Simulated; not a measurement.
# ZrC/BP/Sc, plane by plane

A film of BP between ZrC and Sc, with empty space beyond the electrodes. The picture shows the structure after relaxing the atoms with PBE.

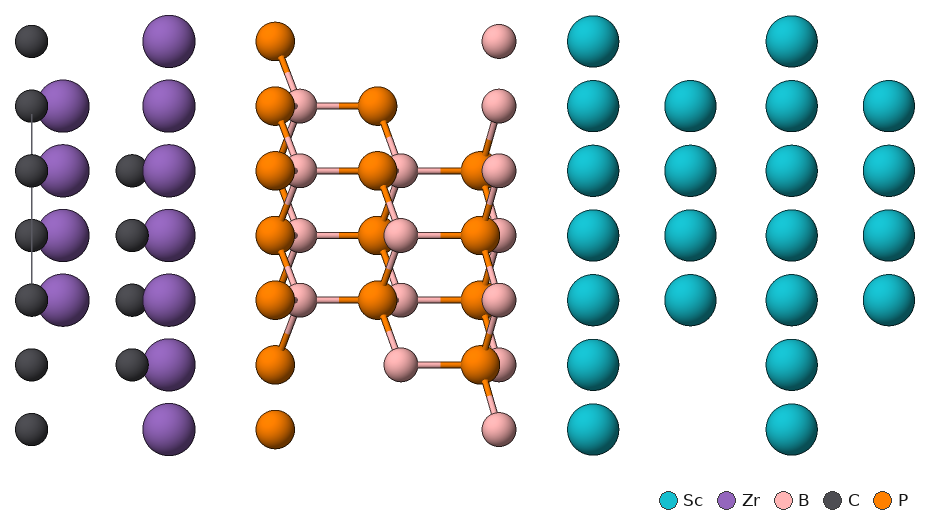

BP has the zinc-blende structure here. Left to right the picture shows four planes of ZrC, six planes that each hold B or P, and four planes of Sc. From its first to its last plane the BP film measures 5.76 Å. Next to it the electrodes' nearest planes stand 2.74 Å away on the left and 2.42 Å on the right. To share one net in the plane, the materials are stretched (+) or compressed (−) along the interface: BP by +3.5 % and Sc by +0.3 %.

| plane | atoms | distance to the next (Å) |
| --- | --- | --- |
| 1 | 1 C | 0.81 |
| 2 | 1 Zr | 1.78 |
| 3 | 1 C | 0.95 |
| 4 | 1 Zr | 2.74 |
| 5 | 1 P | 0.63 |
| 6 | 1 B | 2.00 |
| 7 | 1 P | 0.60 |
| 8 | 1 B | 2.05 |
| 9 | 1 P | 0.48 |
| 10 | 1 B | 2.42 |
| 11 | 1 Sc | 2.50 |
| 12 | 1 Sc | 2.61 |
| 13 | 1 Sc | 2.50 |
| 14 | 1 Sc |  |

Cost of the run (relaxation of atoms, PBE, Zr2Sc4B3P3C2, 14 atoms, k-mesh 8×8×1, cutoff 420 eV): 42 s of wall time on 4 threads of Arm Neoverse V1, shared host.
